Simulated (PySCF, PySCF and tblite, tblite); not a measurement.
# C4H8O: a path driven as rotation about a bond, and NMR exchange

Aim: the barrier and rate of rotation about a bond in C4H8O (`OC1CCC1`), and what it does to NMR lines.

Computed with tblite 0.8.0 (tight binding) and PySCF 2.14.0 (DFT, with response routines of our own); each step states its level. Atoms count from 0 throughout.

### 1 The starting structure

13 atoms, charge 0, multiplicity 1; geometry from: force field or distance geometry start.

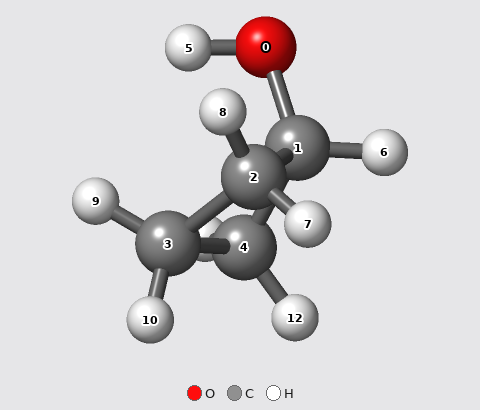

The starting geometry (oxygen red, carbon grey, hydrogen white), atoms numbered.

### 2 GFN2-xTB relaxation, start minimum

The job: settings as JSON, then the geometry in Å.

```
{"job": {"xc": "GFN2-xTB", "basis": "xTB", "kind": "relax"}, "charge": 0, "multiplicity": 1}
O      1.025400    -1.554400    -0.815800
C      0.474100    -0.813300     0.293300
C      0.814200     0.687800     0.360500
C     -0.568500     0.965200    -0.296200
C     -1.014500    -0.429000     0.224100
H      0.762000    -1.046800    -1.609500
H      0.732300    -1.341800     1.225800
H      0.908800     1.087300     1.380500
H      1.671200     1.014300    -0.230900
H     -0.536400     1.036100    -1.375700
H     -1.125800     1.807800     0.111400
H     -1.624000    -1.007500    -0.484400
H     -1.523300    -0.405400     1.199200
```

Launch:

```console
$ OMP_NUM_THREADS=1 python ens_run.py task.json out
```

One launch serves the whole session.

Output:

```text
step      E/eV     max force
  0    -453.90934    1.825
  1    -453.99834    0.946
  2    -454.03514    0.585
  3    -454.05482    0.291
  4    -454.05885    0.174
  5    -454.06141    0.148
  6    -454.06350    0.153
  7    -454.06465    0.099
  8    -454.06548    0.090
  9    -454.06644    0.113
 10    -454.06768    0.149
 11    -454.06907    0.116
 12    -454.07052    0.099
 13    -454.07215    0.118
 14    -454.07417    0.138
 15    -454.07653    0.179
 16    -454.07894    0.192
 17    -454.08136    0.145
 18    -454.08357    0.109
 19    -454.08537    0.103
 20    -454.08715    0.107
 21    -454.08934    0.128
 22    -454.09258    0.134
 23    -454.09704    0.187
 24    -454.10059    0.163
 25    -454.10305    0.138
 26    -454.10646    0.154
 27    -454.10364    0.279
 28    -454.10932    0.126
 29    -454.11034    0.111
 30    -454.11349    0.083
 31    -454.11459    0.112
 32    -454.11808    0.185
 33    -454.12071    0.151
 34    -454.12427    0.118
 35    -454.12482    0.126
 36    -454.12627    0.104
 37    -454.12685    0.099
 38    -454.12924    0.079
 39    -454.13016    0.075
 40    -454.13107    0.076
 41    -454.13163    0.087
 42    -454.13222    0.072
 43    -454.13305    0.060
 44    -454.13362    0.046
 45    -454.13393    0.049
 46    -454.13421    0.046
 47    -454.13444    0.038
 48    -454.13467    0.029
 49    -454.13483    0.030
 50    -454.13489    0.011
 51    -454.13490    0.005
 52    -454.13490    0.004
 53    -454.13490    0.003
 54    -454.13491    0.002
```

Relaxing gained 0.226 eV and moved the atoms by 0.61 Å on average (rms).

### 3 Relaxed scan, rotation

The job: settings as JSON, then the geometry in Å.

```
{"job": {"xc": "GFN2-xTB", "basis": "xTB", "coordinate": [["t", [2, 1, 0, 5], 0.3333333333333333], ["t", [4, 1, 0, 5], 0.3333333333333333], ["t", [6, 1, 0, 5], 0.3333333333333333]], "kind": "drive"}, "charge": 0, "multiplicity": 1}
O      1.105783    -1.763741    -0.283743
C      0.429314    -0.747415     0.393585
C      0.828168     0.714600     0.100862
C     -0.661021     1.075799    -0.014016
C     -1.015812    -0.419273    -0.038334
H      1.067536    -1.582222    -1.230331
H      0.507296    -1.004867     1.451236
H      1.395117     1.223444     0.876237
H      1.361975     0.807659    -0.844231
H     -0.945951     1.647204    -0.894839
H     -1.038517     1.582079     0.871241
H     -1.233434    -0.787843    -1.040190
H     -1.804843    -0.744939     0.634794
```

Output:

```text
point  coordinate     E/eV
  0    -45.100     -454.12297
  1    -30.200     -454.09376
  2    -15.200     -454.05990
  3     -0.000     -454.03642
  4     15.100     -454.03099
  5     30.200     -454.04087
  6     45.200     -454.05398
  7     60.100     -454.05824
```

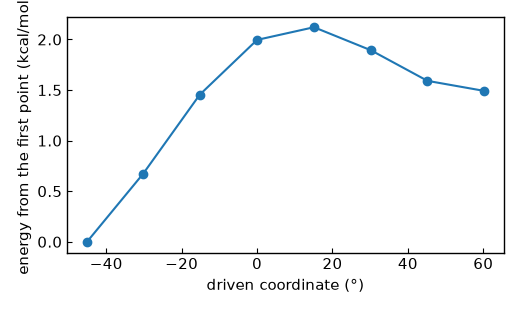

Energy along the scan.

### 4 Nudged elastic band, leg 1

Changed since step 3:

```diff
@@ -1,2 +1,2 @@
-{"job": {"xc": "GFN2-xTB", "basis": "xTB", "coordinate": [["t", [2, 1, 0, 5], 0.3333333333333333], ["t", [4, 1, 0, 5], 0.3333333333333333], ["t", [6, 1, 0, 5], 0.3333333333333333]], "kind": "drive"}, "charge": 0, "multiplicity": 1}
+{"job": {"xc": "GFN2-xTB", "basis": "xTB", "kind": "neb"}, "charge": 0, "multiplicity": 1}
 O      1.105783    -1.763741    -0.283743
```

Output:

```text
image   E - E0 / eV
  0       0.0000
  1       0.0212
  2       0.0753
  3       0.1043
  4       0.0874
  5       0.0767
  6       0.0729
```

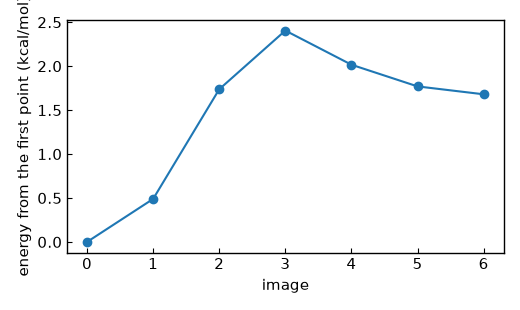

Energy along the band.

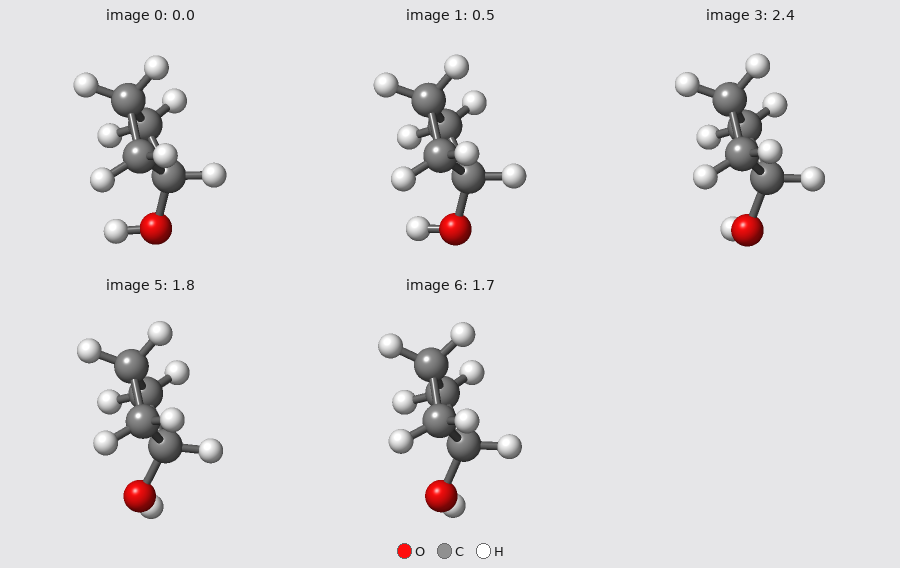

Images along the band, with energies in kcal/mol.

### 5 Saddle search, leg 1

The job: settings as JSON, then the geometry in Å.

```
{"job": {"xc": "GFN2-xTB", "basis": "xTB", "kind": "saddle"}, "charge": 0, "multiplicity": 1}
O      0.893048    -1.790897    -0.504240
C      0.365956    -0.781558     0.320844
C      0.797322     0.670213     0.046450
C     -0.680146     1.089729    -0.008702
C     -1.092817    -0.390149     0.009929
H      1.703908    -1.478958    -0.915916
H      0.509993    -1.074966     1.369163
H      1.398885     1.139873     0.821951
H      1.305625     0.776454    -0.911680
H     -0.974604     1.651994    -0.892329
H     -1.000355     1.633821     0.877241
H     -1.393080    -0.767375    -0.963936
H     -1.833735    -0.678181     0.751224
```

Output:

```text
step      E/eV     max force
  0    -454.03061   0.0417
  1    -454.03222   0.0552
  2    -454.03242   0.0062
  3    -454.03246   0.0033
lowest wavenumbers (cm-1): -303.7 106.6 374.2 446.7 652.9 802.5
```

Point group C1; 1 imaginary mode, 304i cm⁻¹, carried by H5, O0. Steps downhill from it reached both ends.

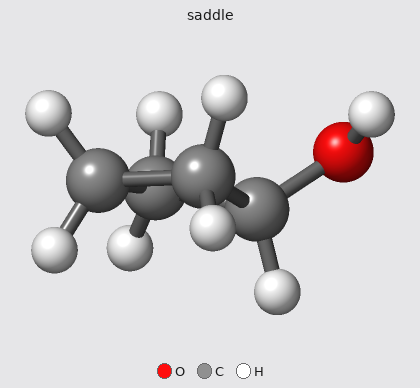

The saddle point.

### 6 Shieldings, start: PBE0/pcSseg-1

The job: settings as JSON, then the geometry in Å.

```
{"job": {"kind": "nmr", "xc": "PBE0", "basis": "pcSseg-1", "pop": false}, "charge": 0, "multiplicity": 1}
O      1.105783    -1.763741    -0.283743
C      0.429314    -0.747415     0.393585
C      0.828168     0.714600     0.100862
C     -0.661021     1.075799    -0.014016
C     -1.015812    -0.419273    -0.038334
H      1.067536    -1.582222    -1.230331
H      0.507296    -1.004867     1.451236
H      1.395117     1.223444     0.876237
H      1.361975     0.807659    -0.844231
H     -0.945951     1.647204    -0.894839
H     -1.038517     1.582079     0.871241
H     -1.233434    -0.787843    -1.040190
H     -1.804843    -0.744939     0.634794
```

Output:

```text
coarse grid: 10392 points
cycle   1  E = -232.0123531281  dE =  6.206e-01  |g| = 6.250e-01  |ddm| = 3.112e+00
cycle   2  E = -231.9677140846  dE =  4.464e-02  |g| = 8.169e-01  |ddm| = 1.046e+00
cycle   3  E = -232.0885448943  dE = -1.208e-01  |g| = 7.023e-02  |ddm| = 6.283e-01
cycle   4  E = -232.0893473866  dE = -8.025e-04  |g| = 3.213e-02  |ddm| = 7.241e-02
cycle   5  E = -232.0895825751  dE = -2.352e-04  |g| = 4.748e-03  |ddm| = 2.800e-02
cycle   6  E = -232.0895871914  dE = -4.616e-06  |g| = 8.241e-04  |ddm| = 5.064e-03
final grid: 99016 points
cycle   7  E = -232.1314826268  dE = -2.798e-05  |g| = 1.038e-02  |ddm| = 2.670e-02
cycle   8  E = -232.1314598243  dE =  2.280e-05  |g| = 1.491e-02  |ddm| = 1.766e-02
cycle   9  E = -232.1315059695  dE = -4.615e-05  |g| = 9.134e-04  |ddm| = 1.036e-02
cycle  10  E = -232.1315061274  dE = -1.579e-07  |g| = 2.028e-04  |ddm| = 8.178e-04
cycle  11  E = -232.1315061352  dE = -7.825e-09  |g| = 2.736e-05  |ddm| = 1.747e-04
cycle  12  E = -232.1315061354  dE = -1.539e-10  |g| = 6.409e-06  |ddm| = 3.406e-05
converged SCF energy = -232.1315061354

GIAO shielding tensors (ppm)
atom      isotropic    diamagn.    paramagn.     s11        s22        s33       span
  0 O      240.042     387.586    -147.543    217.805    243.607    258.715     40.910
  1 C      116.886     245.125    -128.239     87.845    111.788    151.026     63.181
  2 C      149.930     250.149    -100.220    127.972    143.841    177.976     50.004
  3 C      175.285     248.961     -73.675    163.583    177.093    185.180     21.596
  4 C      149.930     250.150    -100.219    127.980    143.821    177.990     50.010
  5 H       31.359      32.562      -1.203     23.910     30.528     39.638     15.728
  6 H       27.514      30.117      -2.603     23.892     27.993     30.656      6.765
  7 H       29.117      30.223      -1.105     26.015     26.715     34.623      8.607
  8 H       30.054      31.160      -1.106     27.529     28.638     33.994      6.465
  9 H       30.063      29.911       0.152     26.339     27.146     36.704     10.364
 10 H       30.183      30.240      -0.057     27.253     27.259     36.038      8.785
 11 H       30.049      31.153      -1.104     27.525     28.632     33.991      6.466
 12 H       29.117      30.219      -1.102     26.018     26.711     34.623      8.605
```

Wall time 12 s (1 thread of Intel Xeon Platinum 8375C at 2.90GHz, shared host); peak memory 0.6 GiB.

Key values: HOMO -7.49 eV, LUMO 1.31 eV; dipole 1.60 D.

### 7 Shieldings, saddle of leg 1: PBE0/pcSseg-1

The job: settings as JSON, then the geometry in Å.

```
{"job": {"kind": "nmr", "xc": "PBE0", "basis": "pcSseg-1", "pop": false}, "charge": 0, "multiplicity": 1}
O      0.910072    -1.809298    -0.452959
C      0.362887    -0.775669     0.325714
C      0.795722     0.668840     0.022880
C     -0.681796     1.090928     0.014251
C     -1.090882    -0.389225    -0.014133
H      1.717130    -1.497183    -0.873051
H      0.485170    -1.032591     1.386016
H      1.436127     1.145684     0.762334
H      1.258067     0.755966    -0.960267
H     -0.999770     1.691247    -0.835047
H     -0.979426     1.591302     0.932991
H     -1.364137    -0.737928    -1.007041
H     -1.849165    -0.702074     0.698314
```

Output:

```text
coarse grid: 10392 points
cycle   1  E = -232.0076097218  dE =  6.206e-01  |g| = 6.343e-01  |ddm| = 3.110e+00
cycle   2  E = -231.9568376163  dE =  5.077e-02  |g| = 8.416e-01  |ddm| = 1.115e+00
cycle   3  E = -232.0859249588  dE = -1.291e-01  |g| = 6.419e-02  |ddm| = 6.833e-01
cycle   4  E = -232.0865536902  dE = -6.287e-04  |g| = 3.221e-02  |ddm| = 6.825e-02
cycle   5  E = -232.0867904171  dE = -2.367e-04  |g| = 4.576e-03  |ddm| = 2.798e-02
cycle   6  E = -232.0867947327  dE = -4.316e-06  |g| = 7.427e-04  |ddm| = 4.694e-03
final grid: 99016 points
cycle   7  E = -232.1287309753  dE = -2.691e-05  |g| = 1.025e-02  |ddm| = 2.602e-02
cycle   8  E = -232.1287099437  dE =  2.103e-05  |g| = 1.450e-02  |ddm| = 1.777e-02
cycle   9  E = -232.1287539285  dE = -4.398e-05  |g| = 8.480e-04  |ddm| = 1.031e-02
cycle  10  E = -232.1287540640  dE = -1.355e-07  |g| = 2.111e-04  |ddm| = 8.037e-04
cycle  11  E = -232.1287540723  dE = -8.377e-09  |g| = 2.746e-05  |ddm| = 1.750e-04
cycle  12  E = -232.1287540725  dE = -1.551e-10  |g| = 5.354e-06  |ddm| = 3.391e-05
converged SCF energy = -232.1287540725

GIAO shielding tensors (ppm)
atom      isotropic    diamagn.    paramagn.     s11        s22        s33       span
  0 O      259.302     387.629    -128.327    189.763    288.558    299.585    109.822
  1 C      118.242     244.780    -126.538     93.539    106.850    154.337     60.797
  2 C      152.177     250.478     -98.301    129.039    148.341    179.151     50.111
  3 C      175.042     248.489     -73.447    162.400    176.554    186.173     23.772
  4 C      153.100     249.386     -96.286    134.216    146.211    178.873     44.657
  5 H       31.308      32.088      -0.780     23.882     28.806     41.237     17.355
  6 H       27.097      30.154      -3.057     22.681     28.044     30.565      7.884
  7 H       29.231      30.505      -1.274     26.133     26.892     34.667      8.534
  8 H       30.157      31.458      -1.301     27.748     28.804     33.918      6.170
  9 H       29.904      29.689       0.215     26.217     26.937     36.559     10.342
 10 H       30.055      30.143      -0.088     27.118     27.251     35.796      8.679
 11 H       29.584      30.193      -0.608     27.242     27.909     33.602      6.360
 12 H       29.342      29.969      -0.627     26.187     26.894     34.945      8.758
```

Wall time 11 s (1 thread of Intel Xeon Platinum 8375C at 2.90GHz, shared host); peak memory 0.58 GiB.

Key values: HOMO -7.39 eV, LUMO 1.47 eV; dipole 1.72 D.

### 8 Shieldings, end: PBE0/pcSseg-1

The job: settings as JSON, then the geometry in Å.

```
{"job": {"kind": "nmr", "xc": "PBE0", "basis": "pcSseg-1", "pop": false}, "charge": 0, "multiplicity": 1}
O      0.871104    -1.729518    -0.630496
C      0.373977    -0.753410     0.245164
C      0.779469     0.711765    -0.023513
C     -0.703713     1.108168     0.036467
C     -1.090115    -0.377336    -0.026182
H      1.824065    -1.802937    -0.513361
H      0.548464    -1.048100     1.289336
H      1.438534     1.174145     0.708579
H      1.203121     0.828368    -1.019064
H     -1.063860     1.729391    -0.779876
H     -0.974879     1.572440     0.982204
H     -1.386085    -0.698950    -1.021237
H     -1.818829    -0.727866     0.699870
```

Output:

```text
coarse grid: 10392 points
cycle   1  E = -232.0097970242  dE =  6.209e-01  |g| = 6.340e-01  |ddm| = 3.109e+00
cycle   2  E = -231.9556044944  dE =  5.419e-02  |g| = 8.499e-01  |ddm| = 1.197e+00
cycle   3  E = -232.0883739225  dE = -1.328e-01  |g| = 6.226e-02  |ddm| = 7.432e-01
cycle   4  E = -232.0889442685  dE = -5.703e-04  |g| = 3.265e-02  |ddm| = 6.843e-02
cycle   5  E = -232.0891867630  dE = -2.425e-04  |g| = 4.248e-03  |ddm| = 2.829e-02
cycle   6  E = -232.0891904735  dE = -3.711e-06  |g| = 7.386e-04  |ddm| = 4.352e-03
final grid: 99016 points
cycle   7  E = -232.1311792965  dE = -2.789e-05  |g| = 1.016e-02  |ddm| = 2.567e-02
cycle   8  E = -232.1311591955  dE =  2.010e-05  |g| = 1.425e-02  |ddm| = 1.790e-02
cycle   9  E = -232.1312020047  dE = -4.281e-05  |g| = 8.475e-04  |ddm| = 1.035e-02
cycle  10  E = -232.1312021396  dE = -1.349e-07  |g| = 2.166e-04  |ddm| = 8.499e-04
cycle  11  E = -232.1312021483  dE = -8.685e-09  |g| = 2.678e-05  |ddm| = 1.761e-04
cycle  12  E = -232.1312021485  dE = -1.472e-10  |g| = 5.226e-06  |ddm| = 3.487e-05
converged SCF energy = -232.1312021485

GIAO shielding tensors (ppm)
atom      isotropic    diamagn.    paramagn.     s11        s22        s33       span
  0 O      261.801     386.648    -124.848    219.645    259.062    306.696     87.051
  1 C      117.051     245.108    -128.057     91.882    107.220    152.049     60.167
  2 C      152.956     250.083     -97.127    132.785    146.317    179.765     46.980
  3 C      174.897     248.388     -73.491    162.292    176.649    185.750     23.459
  4 C      155.589     248.535     -92.946    139.368    147.852    179.546     40.177
  5 H       31.077      31.218      -0.140     22.677     27.634     42.921     20.244
  6 H       27.177      30.675      -3.498     22.925     27.996     30.609      7.685
  7 H       29.485      30.641      -1.156     26.310     27.226     34.919      8.609
  8 H       29.809      30.684      -0.875     27.315     28.346     33.766      6.451
  9 H       29.912      29.506       0.406     26.211     26.932     36.593     10.381
 10 H       30.087      30.090      -0.003     27.191     27.262     35.807      8.616
 11 H       29.495      29.936      -0.441     27.003     27.994     33.487      6.483
 12 H       29.344      29.772      -0.427     26.030     26.760     35.242      9.212
```

Run time: 13 s. Hardware: 1 thread of Intel Xeon Platinum 8375C at 2.90GHz, shared host; peak memory 0.58 GiB.

This run: HOMO -7.44 eV, LUMO 1.38 eV; dipole 1.54 D.

(Part 1 of 3 ends here.)
